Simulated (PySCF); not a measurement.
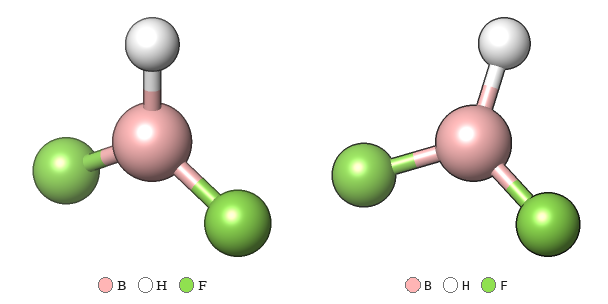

Simulated data, not a measurement (program: PySCF).

The same structure drawn twice, from different directions.

Description:

It has 4 atoms: 1 boron, 2 fluorine and 1 hydrogen (BF2H). This geometry has C2v symmetry. All atoms lie on one plane. Coordination: 1 B trigonal planar.

The PBE0-D4/def2-TZVP relaxation behind this (4 atoms in its input) took 51 s of wall time on 4 threads of Intel Xeon at 2.5 GHz. The host was shared with other jobs.
